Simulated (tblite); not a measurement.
Frequency calculation, with input and output: C4H6Ge (charge +1)

The run: frequency calculation of C4H6Ge, charge +1, multiplicity 2. Method and program: GFN2-xTB harmonic vibrations, gas phase (tblite 0.8.0).

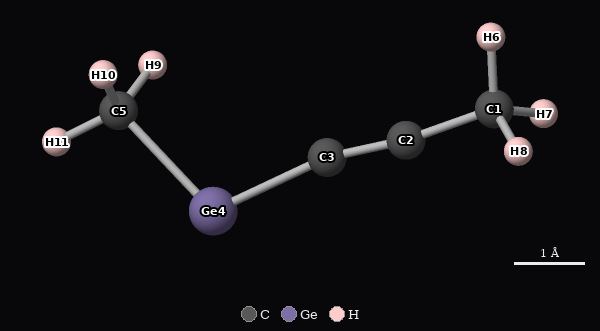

Fig. 1: The structure (ball-and-stick view, seen at a tilt; atoms are numbered from 1 in the order of the input). Sticks mark near contacts. Bond lengths as drawn: C–C 1.23 to 1.42 Å, C–Ge 1.91 to 2.05 Å and C–H 1.09 Å.

Input file:
```
{"job": {"kind": "ir", "xc": "GFN2-xTB", "basis": "xTB"}, "charge": 1, "multiplicity": 2}
C      3.783831     0.138704    -0.356056
C      2.404017     0.242475    -0.044115
C      1.206305     0.444474     0.127433
Ge    -0.628848     0.435558     0.643883
C     -1.673620     1.890971    -0.350056
H      4.147212     1.059862    -0.816596
H      3.948820    -0.688752    -1.048237
H      4.352130    -0.033107     0.561277
H     -1.471346     1.736134    -1.411470
H     -1.273370     2.845851    -0.004126
H     -2.738033     1.806443    -0.128963
```

The first line tells a small driver script what to run in tblite; the rest is the geometry in Å.

Launched with:
```bash
OMP_NUM_THREADS=1 python <driver script> task.json out
```

What the program printed:
```
mode    cm-1     km/mol
  1      33.9      0.20
  2      70.0      5.19
  3      82.6      0.83
  4     126.8     14.00
  5     181.1     17.96
  6     333.2     11.33
  7     336.7      1.23
  8     415.0     15.02
  9     452.2     10.33
 10     616.3     19.23
 11     687.4     11.58
 12     946.4     42.42
 13     959.1     27.53
 14    1086.9      6.62
 15    1152.0     21.25
 16    1320.1     35.22
 17    1339.4    117.26
 18    1339.5     58.34
 19    1348.4     28.28
 20    1361.1     28.80
 21    2134.6    912.43
 22    2944.5     98.89
 23    2968.5      6.03
 24    2975.9     17.81
 25    2982.4     17.35
 26    2986.1     42.59
 27    2997.5     28.46
ZPE 204.428  H(298)-E 228.710  G(298)-E 115.854 kJ/mol  S 378.52 J/(mol K)
```

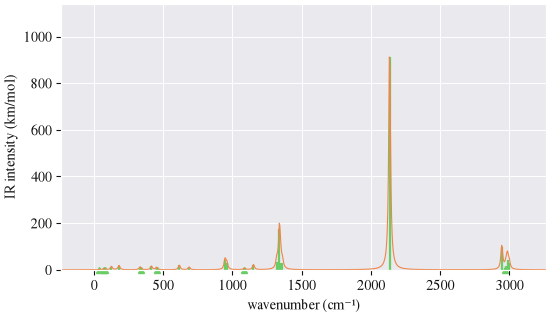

Fig. 2: Harmonic infrared spectrum, unscaled: sticks (degenerate modes added up, dark ones marked on the axis) with a Lorentzian envelope of 16 cm⁻¹ full width, scaled to the tallest stick. 27 modes from 34 to 2998 cm⁻¹, none imaginary. The strongest line is at 2135 cm⁻¹ (912 km/mol).

Results in brief:

| quantity | value |
| --- | --- |
| outcome | converged |
| total energy | −354.0753 eV |
| zero-point energy | 48.8590 kcal/mol |
| hardware | 1 CPU thread, shared host |
| wall time | 0.53 s |
| peak memory | 0.72 GiB |

Hardware: one thread of Arm Neoverse N1. The machine was shared with other jobs.
